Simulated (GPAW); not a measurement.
# MnGa7As8 (GaAs32 Mn2 d5p65): parallel and opposed starts

A self-consistent run ends on one state, which hangs on the start. Several orders of MnGa7As8 (GaAs32 Mn2 d5p65) are started in GPAW and their energies compared.

Program: GPAW 26.7.0. Level of theory: PBE with U = 4 eV on Mn d; plane waves with GPAW's PAW setups, scalar-relativistic. Results are calculated unless marked as measured.

### 1. Starting point

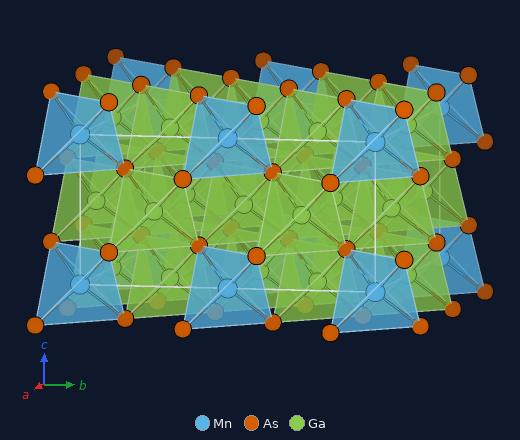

The cell as given, slightly off an axis (manganese blue, arsenic orange, gallium green). Some periodic images of atoms are drawn too.

The cell is a made-up one and need not be a known phase.

### 2. Run 1 (ferro ++)

The parallel start comes first: it fits the smallest cell, keeps the most symmetry and shows whether parallel moments form. A Hubbard U of customary size acts on the open shell; it was not fitted to this crystal.

order1.py reads:

```python
import json
import numpy as np
from ase import Atoms
from ase.parallel import paropen, parprint
from gpaw import GPAW

atoms = Atoms(['Mn', 'As', 'Ga', 'As', 'Ga', 'As', 'Ga', 'As', 'Mn', 'As', 'Ga', 'As', 'Ga', 'As', 'Ga', 'As', 'Ga', 'As', 'Ga', 'As', 'Ga', 'As', 'Ga', 'As', 'Ga', 'As', 'Ga', 'As', 'Ga', 'As', 'Ga', 'As'],
    cell=[[11.306, 0.0, 0.0],
         [0.0, 11.306, 0.0],
         [0.0, 0.0, 5.653]],
    scaled_positions=[[0.0, 0.0, 0.0],
         [0.125, 0.125, 0.25],
         [0.0, 0.25, 0.5],
         [0.125, 0.375, 0.75],
         [0.25, 0.0, 0.5],
         [0.375, 0.125, 0.75],
         [0.25, 0.25, 0.0],
         [0.375, 0.375, 0.25],
         [0.0, 0.5, 0.0],
         [0.125, 0.625, 0.25],
         [0.0, 0.75, 0.5],
         [0.125, 0.875, 0.75],
         [0.25, 0.5, 0.5],
         [0.375, 0.625, 0.75],
         [0.25, 0.75, 0.0],
         [0.375, 0.875, 0.25],
         [0.5, 0.0, 0.0],
         [0.625, 0.125, 0.25],
         [0.5, 0.25, 0.5],
         [0.625, 0.375, 0.75],
         [0.75, 0.0, 0.5],
         [0.875, 0.125, 0.75],
         [0.75, 0.25, 0.0],
         [0.875, 0.375, 0.25],
         [0.5, 0.5, 0.0],
         [0.625, 0.625, 0.25],
         [0.5, 0.75, 0.5],
         [0.625, 0.875, 0.75],
         [0.75, 0.5, 0.5],
         [0.875, 0.625, 0.75],
         [0.75, 0.75, 0.0],
         [0.875, 0.875, 0.25]],
    pbc=True,
    magmoms=[4.5, 0.0, 0.0, 0.0, 0.0, 0.0, 0.0, 0.0, 4.5, 0.0, 0.0, 0.0, 0.0, 0.0, 0.0, 0.0, 0.0, 0.0, 0.0, 0.0, 0.0, 0.0, 0.0, 0.0, 0.0, 0.0, 0.0, 0.0, 0.0, 0.0, 0.0, 0.0])
atoms.calc = GPAW(mode={'name': 'pw', 'ecut': 450},
    xc='PBE',
    kpts={'size': (3, 3, 5), 'gamma': True},
    occupations={'name': 'fermi-dirac', 'width': 0.05},
    convergence={'density': 1e-05, 'energy': 1e-05},
    maxiter=200,
    mixer={'name': 'pulay', 'beta': 0.05, 'nmaxold': 6, 'weight': 50},
    setups={'Mn': ':d,4.0'},
    symmetry={'tolerance': 1e-4},
    txt='order1.txt')
e = atoms.get_potential_energy(force_consistent=True)
res = {'free_energy': e, 'energy_sigma0': atoms.get_potential_energy(), 'fermi_energy': atoms.calc.get_fermi_level()}
res['moments'] = atoms.get_magnetic_moments().tolist()
res['total'] = atoms.get_magnetic_moment()
parprint('site moments (muB):', np.round(res['moments'], 3))
parprint(f"total moment: {res['total']:.3f} muB")
parprint(f'free energy: {e:.6f} eV')
atoms.calc.write('order1.gpw')
with paropen('results.json', 'w') as f:
    json.dump(res, f)
```

Command:

```
> OMP_NUM_THREADS=1 mpirun -n 4 gpaw python order1.py > order1.log
```

Numbers of over 12 decimals in the logs are rounded to 6 here.

Log:

```text
site moments (muB): [ 4.223e+00 -6.900e-02  9.000e-03 -6.900e-02  8.000e-03 -1.700e-02
  8.000e-03 -1.700e-02  4.223e+00 -6.900e-02  9.000e-03 -6.900e-02
  8.000e-03 -1.700e-02  8.000e-03 -1.700e-02  2.000e-03 -1.700e-02
 -1.000e-03 -1.700e-02  8.000e-03 -6.900e-02  8.000e-03 -6.900e-02
  2.000e-03 -1.700e-02 -1.000e-03 -1.700e-02  8.000e-03 -6.900e-02
  8.000e-03 -6.900e-02]
total moment: 8.069 muB
free energy: -140.230716 eV

--- order1.txt ---
Input parameters:
  mode=PW(ecut=450),
  convergence={'density': 1e-05, 'energy': 1e-05},
  kpts=MonkhorstPack(size=(3, 3, 5), gamma=True),
  maxiter=200,
  mixer=Pulay(name='pulay', nmaxold=6, beta=0.05, weight=50, sigma=0.015, g_ss=None),
  occupations=Occupations(name='fermi-dirac', width=0.05),
  setups={'Mn': ':d,4.0'},
  symmetry=Symmetry(tolerance=0.0001),
  xc=XC(name='PBE')

Diagonalizing LCAO Hamiltonian
Converting LCAO to pw mode
        .---------------------------.
       /|                           |
      / |                           |
     /  |  As            As         |
    /   |       As            As    |
   /  Ga|           Ga              |
  /    As         As As         As  |
 *      .--Ga-------------Ga--------.
 |     / As As         As As       /
 | Ga /      Ga  Ga        Ga     /
 |   Mn Ga    As   Ga Ga    As   /
 |  /As            As           /
 | /      Ga            Ga     /
 |/                           /
 Mn------------Ga------------*

Atoms  # Å, Bohr magnetons
|    | symbol |        x |        y |        z |    initial magnetic moments |
|----|--------|----------|----------|----------|-----------------------------|
|  0 |     Mn | 0.000000 | 0.000000 | 0.000000 | ( 0.0000,  0.0000,  4.5000) |
|  1 |     As | 1.413250 | 1.413250 | 1.413250 | ( 0.0000,  0.0000,  0.0000) |
|  2 |     Ga | 0.000000 | 2.826500 | 2.826500 | ( 0.0000,  0.0000,  0.0000) |
|  3 |     As | 1.413250 | 4.239750 | 4.239750 | ( 0.0000,  0.0000,  0.0000) |
|  4 |     Ga | 2.826500 | 0.000000 | 2.826500 | ( 0.0000,  0.0000,  0.0000) |
|  5 |     As | 4.239750 | 1.413250 | 4.239750 | ( 0.0000,  0.0000,  0.0000) |
|  6 |     Ga | 2.826500 | 2.826500 | 0.000000 | ( 0.0000,  0.0000,  0.0000) |
|  7 |     As | 4.239750 | 4.239750 | 1.413250 | ( 0.0000,  0.0000,  0.0000) |
|  8 |     Mn | 0.000000 | 5.653000 | 0.000000 | ( 0.0000,  0.0000,  4.5000) |
|  9 |     As | 1.413250 | 7.066250 | 1.413250 | ( 0.0000,  0.0000,  0.0000) |
| 10 |     Ga | 0.000000 | 8.479500 | 2.826500 | ( 0.0000,  0.0000,  0.0000) |
| 11 |     As | 1.413250 | 9.892750 | 4.239750 | ( 0.0000,  0.0000,  0.0000) |
| 12 |     Ga | 2.826500 | 5.653000 | 2.826500 | ( 0.0000,  0.0000,  0.0000) |
| 13 |     As | 4.239750 | 7.066250 | 4.239750 | ( 0.0000,  0.0000,  0.0000) |
| 14 |     Ga | 2.826500 | 8.479500 | 0.000000 | ( 0.0000,  0.0000,  0.0000) |
| 15 |     As | 4.239750 | 9.892750 | 1.413250 | ( 0.0000,  0.0000,  0.0000) |
| 16 |     Ga | 5.653000 | 0.000000 | 0.000000 | ( 0.0000,  0.0000,  0.0000) |
| 17 |     As | 7.066250 | 1.413250 | 1.413250 | ( 0.0000,  0.0000,  0.0000) |
| 18 |     Ga | 5.653000 | 2.826500 | 2.826500 | ( 0.0000,  0.0000,  0.0000) |
| 19 |     As | 7.066250 | 4.239750 | 4.239750 | ( 0.0000,  0.0000,  0.0000) |
| 20 |     Ga | 8.479500 | 0.000000 | 2.826500 | ( 0.0000,  0.0000,  0.0000) |
| 21 |     As | 9.892750 | 1.413250 | 4.239750 | ( 0.0000,  0.0000,  0.0000) |
| 22 |     Ga | 8.479500 | 2.826500 | 0.000000 | ( 0.0000,  0.0000,  0.0000) |
| 23 |     As | 9.892750 | 4.239750 | 1.413250 | ( 0.0000,  0.0000,  0.0000) |
| 24 |     Ga | 5.653000 | 5.653000 | 0.000000 | ( 0.0000,  0.0000,  0.0000) |
| 25 |     As | 7.066250 | 7.066250 | 1.413250 | ( 0.0000,  0.0000,  0.0000) |
| 26 |     Ga | 5.653000 | 8.479500 | 2.826500 | ( 0.0000,  0.0000,  0.0000) |
| 27 |     As | 7.066250 | 9.892750 | 4.239750 | ( 0.0000,  0.0000,  0.0000) |
| 28 |     Ga | 8.479500 | 5.653000 | 2.826500 | ( 0.0000,  0.0000,  0.0000) |
| 29 |     As | 9.892750 | 7.066250 | 4.239750 | ( 0.0000,  0.0000,  0.0000) |
| 30 |     Ga | 8.479500 | 8.479500 | 0.000000 | ( 0.0000,  0.0000,  0.0000) |
| 31 |     As | 9.892750 | 9.892750 | 1.413250 | ( 0.0000,  0.0000,  0.0000) |

Unit cell  # Å
| periodic |         x |         y |        z |   lengths |    angles |
|----------|-----------|-----------|----------|-----------|-----------|
|      yes | 11.306000 |  0.000000 | 0.000000 | 11.306000 | 90.000000 |
|      yes |  0.000000 | 11.306000 | 0.000000 | 11.306000 | 90.000000 |
|      yes |  0.000000 |  0.000000 | 5.653000 |  5.653000 | 90.000000 |

Number of symmetries: 4

BZ-sampling:
  Number of BZ points: 45
  Number of IBZ points: 12

  Monkhorst-Pack size: [3, 3, 5]
  Monkhorst-Pack shift: [0, 0, 0]

K-points  # in reciprocal-cell coordinates
|     |                                coordinates |     weight |
|-----|--------------------------------------------|------------|
|   0 | (  0.00000000,   0.00000000,   0.00000000) | 0.02222222 |
|   1 | (  0.00000000,   0.00000000,   0.20000000) | 0.04444444 |
|   2 | (  0.00000000,   0.00000000,   0.40000000) | 0.04444444 |
|   3 | (  0.00000000,   0.33333333,   0.00000000) | 0.04444444 |
|   4 | (  0.00000000,   0.33333333,   0.20000000) | 0.08888889 |
|   5 | (  0.00000000,   0.33333333,   0.40000000) | 0.08888889 |
|   6 | (  0.33333333,   0.00000000,   0.00000000) | 0.04444444 |
|   7 | (  0.33333333,   0.00000000,   0.20000000) | 0.08888889 |
|   8 | (  0.33333333,   0.00000000,   0.40000000) | 0.08888889 |
|   9 | (  0.33333333,   0.33333333,   0.00000000) | 0.08888889 |
| ... |                                            |            |
|  11 | (  0.33333333,   0.33333333,   0.40000000) | 0.17777778 |

Plane wave coefficients: 15715
Cutoff: 450.000000 eV

Spin-components: 2 (collinear spins)
Bands:           101
Projectors:      162
Spin-degeneracy: 1
Datatype:        complex128

Parallelization:
  kpt:    4
  domain: 1
  band:   1

Density:
  Valence electrons: 152.0
  Components: 2
  Grid points: [56 56 28]
  Charge: 0.0  # |e|

Potential:
  Grid points: [56 56 28]

species:
  Mn:
    name:    Manganese
    Z:       25.0
    valence: 15
    core:    10
    charge:  0.0  # [|e|]
    Hubbard: {U: 4.0,  # eV
              l: 2,
              scale: True}
    compensation charges:
      type: gauss
      rc: 0.38  # [Å]
      lmax: 2
    cutoffs:
      filter: 2.14  # [Å]
      core: 0.86  # [Å]
    projectors
    | kind |    occ | energy [eV] | rcut [Å] |
    |------|--------|-------------|----------|
    |   3s |  2.000 |     -85.859 |    1.275 |
    |   4s |  2.000 |      -5.106 |    1.275 |
    |   3p |  6.000 |     -54.597 |    1.281 |
    |   4p |  0.000 |      -1.371 |    1.281 |
    |   3d |  5.000 |      -6.771 |    1.138 |
    |    d |        |      20.441 |    1.138 |

    Using partial waves for Mn as LCAO basis

  As:
    name:    Arsenic
    Z:       33.0
    valence: 5
    core:    28
    charge:  0.0  # [|e|]
    compensation charges:
      type: gauss
      rc: 0.33  # [Å]
      lmax: 2
    cutoffs:
      filter: 1.87  # [Å]
      core: 2.96  # [Å]
    projectors
    | kind |    occ | energy [eV] | rcut [Å] |
    |------|--------|-------------|----------|
    |   4s |  2.000 |     -14.487 |    1.058 |
    |   4p |  3.000 |      -5.196 |    1.058 |
    |    s |        |      12.725 |    1.058 |
    |    p |        |      22.016 |    1.058 |
    |    d |        |       0.000 |    1.058 |

    Using partial waves for As as LCAO basis

  Ga:
    name:    Gallium
    Z:       31.0
    valence: 3
    core:    28
    charge:  0.0  # [|e|]
    compensation charges:
      type: gauss
      rc: 0.37  # [Å]
      lmax: 2
    cutoffs:
      filter: 2.06  # [Å]
      core: 4.17  # [Å]
    projectors
    | kind |    occ | energy [eV] | rcut [Å] |
    |------|--------|-------------|----------|
    |   4s |  2.000 |      -8.945 |    1.164 |
    |   4p |  1.000 |      -2.580 |    1.164 |
    |    s |        |      18.266 |    1.164 |
    |    p |        |      24.631 |    1.164 |
    |    d |        |       0.000 |    1.164 |

    Using partial waves for Ga as LCAO basis

Reference energy: -1787461.155153  # eV

eigensolver:
  PPCG
  Converge bands: occupied
  niter=2

density mixing:
  Pulay-Mixer
  Linear mixing parameters: 0.05
  Old densities: 6
  Fourier metric: weight=50, sigma=0.015

occupation numbers:
  Fermi-Dirac:
    width: 0.0500  # eV

poisson solver:
  ecut: 3600.000000  # eV

xc functional:
  name: PBE with 2 nearest neighbor stencil

convergence criteria:
- Maximum integral of absolute [dens]ity change: 1e-05 electrons / valence electron
- Maximum [total energy] change in last 3 cyles: 1e-05 eV / valence electron
- Maximum integral of absolute [eigenst]ate change: 4e-08 eV^2 / valence electron
maximum number of iterations: 200

SCF iterations
|iter     |      energy | eigst |  dens |  magmom |
|---------|-------------|-------|-------|---------|
|iter:   1|       0s | -141.408642 | +0.00 |       |  +9.0181|
|iter:   2|      21s | -141.156922 | -1.53 | -0.92 |  +8.9803|
|iter:   3|      40s | -140.312450 | -1.54 | -0.95 |  +8.7989|
|iter:   4|      60s | -140.171092 | -1.53 | -1.10 |  +8.5399|
|iter:   5|      79s | -140.219600 | -2.11 | -1.33 |  +8.3879|
|iter:   6|      99s | -140.246203 | -2.22 | -1.50 |  +8.1964|
|iter:   7|     119s | -140.229709 | -3.48 | -1.86 |  +8.2149|
|iter:   8|     139s | -140.209412 | -2.42 | -1.85 |  +8.0996|
|iter:   9|     158s | -140.208297 | -3.99 | -2.48 |  +8.1082|
|iter:  10|     178s | -140.207653 | -4.41 | -2.51 |  +8.1040|
|iter:  11|     197s | -140.208478c| -4.80 | -2.65 |  +8.0886|
|iter:  12|     217s | -140.208620c| -5.92 | -2.88 |  +8.0859|
|iter:  13|     236s | -140.208897c| -5.42 | -2.94 |  +8.0780|
|iter:  14|     256s | -140.208917c| -6.45 | -3.08 |  +8.0776|
|iter:  15|     276s | -140.208995c| -5.92 | -3.15 |  +8.0751|
|iter:  16|     295s | -140.209019c| -6.69 | -3.29 |  +8.0745|
|iter:  17|     316s | -140.209065c| -6.36 | -3.34 |  +8.0737|
|iter:  18|     335s | -140.209071c| -7.25 | -3.53 |  +8.0733|
|iter:  19|     355s | -140.209084c| -7.14 | -3.58 |  +8.0726|
|iter:  20|     375s | -140.209093c| -7.53c| -3.65 |  +8.0720|
|iter:  21|     394s | -140.209116c| -6.88 | -3.72 |  +8.0705|
|iter:  22|     414s | -140.209123c| -7.42c| -3.94 |  +8.0699|
|iter:  23|     433s | -140.209137c| -6.99 | -4.07 |  +8.0688|
|iter:  24|     444s | -140.209136c| -8.08c| -4.72 |  +8.0688|
|iter:  25|     454s | -140.209136c| -8.26c| -4.75 |  +8.0688|
|iter:  26|     464s | -140.209137c| -8.74c| -4.81 |  +8.0687|
|iter:  27|     474s | -140.209137c| -8.65c| -4.94 |  +8.0687|
|iter:  28|     484s | -140.209137c| -9.08c| -5.07c|  +8.0687|

Converged in 28 steps
Energy contributions relative to reference atoms: (reference = -1787461.155153)

Energy contributions:
  Kinetic:         448.272579
  Coulomb:        -395.313395
  Zero:              0.443928
  External:          0.000000
  Xc:             -193.590672
  Entropy:          -0.043156
  Spinorbit:         0.000000
  ----------------------------
  Free energy:    -140.230716
  Extrapolated:   -140.209137

dipole moment: (-108.103547, -111.794637, -111.793978)  # |e|*Ang

Total magnetic moment: (0.000000, 0.000000, 8.068698)

Local magnetic moments
|        x |        y |         z |
|----------|----------|-----------|
| 0.000000 | 0.000000 |  4.222788 |  # Mn   0
| 0.000000 | 0.000000 | -0.069070 |  # As   1
| 0.000000 | 0.000000 |  0.009247 |  # Ga   2
| 0.000000 | 0.000000 | -0.069070 |  # As   3
| 0.000000 | 0.000000 |  0.007850 |  # Ga   4
| 0.000000 | 0.000000 | -0.017447 |  # As   5
| 0.000000 | 0.000000 |  0.007695 |  # Ga   6
| 0.000000 | 0.000000 | -0.017447 |  # As   7
| 0.000000 | 0.000000 |  4.222788 |  # Mn   8
| 0.000000 | 0.000000 | -0.069070 |  # As   9
| 0.000000 | 0.000000 |  0.009247 |  # Ga  10
| 0.000000 | 0.000000 | -0.069070 |  # As  11
| 0.000000 | 0.000000 |  0.007850 |  # Ga  12
| 0.000000 | 0.000000 | -0.017447 |  # As  13
| 0.000000 | 0.000000 |  0.007695 |  # Ga  14
| 0.000000 | 0.000000 | -0.017447 |  # As  15
[...]
| 0.000000 | 0.000000 |  0.007695 |  # Ga  22
| 0.000000 | 0.000000 | -0.069070 |  # As  23
| 0.000000 | 0.000000 |  0.002041 |  # Ga  24
| 0.000000 | 0.000000 | -0.017447 |  # As  25
| 0.000000 | 0.000000 | -0.000527 |  # Ga  26
| 0.000000 | 0.000000 | -0.017447 |  # As  27
| 0.000000 | 0.000000 |  0.007850 |  # Ga  28
| 0.000000 | 0.000000 | -0.069070 |  # As  29
| 0.000000 | 0.000000 |  0.007695 |  # Ga  30
| 0.000000 | 0.000000 | -0.069070 |  # As  31

Fermi level: 4.664
Eigenvalues  # (at kpt = [0.000, 0.000, 0.000])
| band index |      eig [eV] | occ [0-1] |      eig [eV] | occ [0-1] |
|------------|---------------|-----------|---------------|-----------|
|          0 |       -76.512 |     1.000 |       -71.799 |     1.000 |
|        ... |               |           |               |           |
|         68 |         3.299 |     1.000 |         3.835 |     1.000 |
|         69 |         3.299 |     1.000 |         4.602 |     0.775 |
|         70 |         3.308 |     1.000 |         4.612 |     0.741 |
|         71 |         3.391 |     1.000 |         4.612 |     0.740 |
|         72 |         3.679 |     1.000 |         5.740 |     0.000 |
|         73 |         3.679 |     1.000 |         6.085 |     0.000 |
|         74 |         3.703 |     1.000 |         6.161 |     0.000 |
|         75 |         3.770 |     1.000 |         6.359 |     0.000 |
|         76 |         3.831 |     1.000 |         6.408 |     0.000 |
|         77 |         4.244 |     1.000 |         6.408 |     0.000 |
|         78 |         4.437 |     0.989 |         6.745 |     0.000 |
|         79 |         5.263 |     0.000 |         6.756 |     0.000 |
|         80 |         5.327 |     0.000 |         6.915 |     0.000 |
|         81 |         5.327 |     0.000 |         6.946 |     0.000 |
|         82 |         5.718 |     0.000 |         7.151 |     0.000 |
|        ... |               |           |               |           |
|        100 |         8.718 |     0.000 |         9.264 |     0.000 |

No gap
No difference between direct/indirect transitions
```

Wall time 8.6 min (4 MPI ranks of Arm Neoverse V2, shared host); peak memory 2.4 GiB.

Spin moment in the augmentation sphere by element, in μB:

```
element  atoms   mean  spread (r.m.s.)  least  largest
     Mn      2   4.22             0.00   4.22     4.22
     As     16  -0.04             0.03  -0.07    -0.02
     Ga     14   0.01             0.00   0.00     0.01
```

The atoms farthest from the mean of their element:

```
atom       x, y, z (Å)  spin moment in the augmentation sphere (μB)
 As8  4.24, 4.24, 1.41                                        -0.02
 As6  4.24, 1.41, 4.24                                        -0.02
As14  4.24, 7.07, 4.24                                        -0.02
As16  4.24, 9.89, 1.41                                        -0.02
As26  7.07, 7.07, 1.41                                        -0.02
As28  7.07, 9.89, 4.24                                        -0.02
As20  7.07, 4.24, 4.24                                        -0.02
As18  7.07, 1.41, 1.41                                        -0.02
```

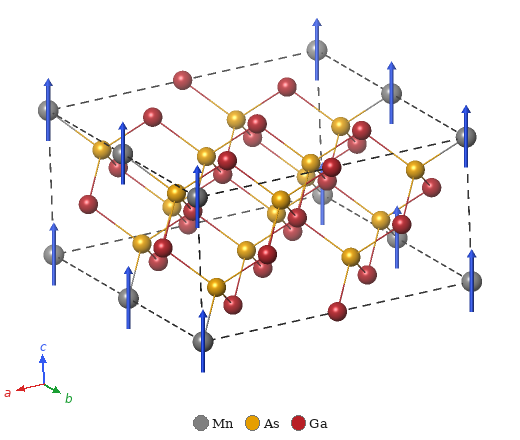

Spin moment in the augmentation sphere as arrows, the longest 4.22 μB. Up and down stand for the sign. Arrows give size and sign along the axis of quantisation, drawn up and down the page. Bonds to atoms that aren't drawn are left out. Some periodic images of atoms are drawn too.

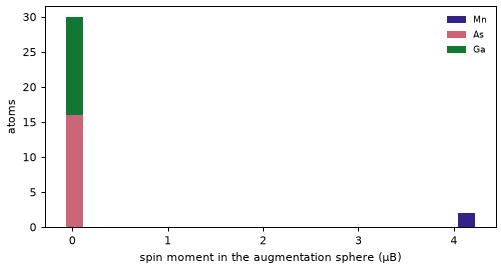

Spin moment in the augmentation sphere as a stacked histogram.

Read from the output:

| Property | Result |
| --- | --- |
| magnetization | 8.069 μB |
| final state | ferromagnetic |

After 28 cycles the largest moment stands at 4.22 μB.

(Part 1 of 2 ends here.)

[Logs and program files are shortened in this print: banners, set-up blocks, solver, clock and traceback lines can be left out without a mark of their own.]

[Logs are printed without paths, hosts, clocks, repeated set-up lines and the standing remarks that a program may print on its own settings, such as how far it seeks lower states.]

[Hosts, paths, dates, database ids (printed as entryN), source tags and the programs' standing remarks are cut or masked in the printed files.]

[Where a cell is said to come from a database of computed structures, the database is the Materials Project.]
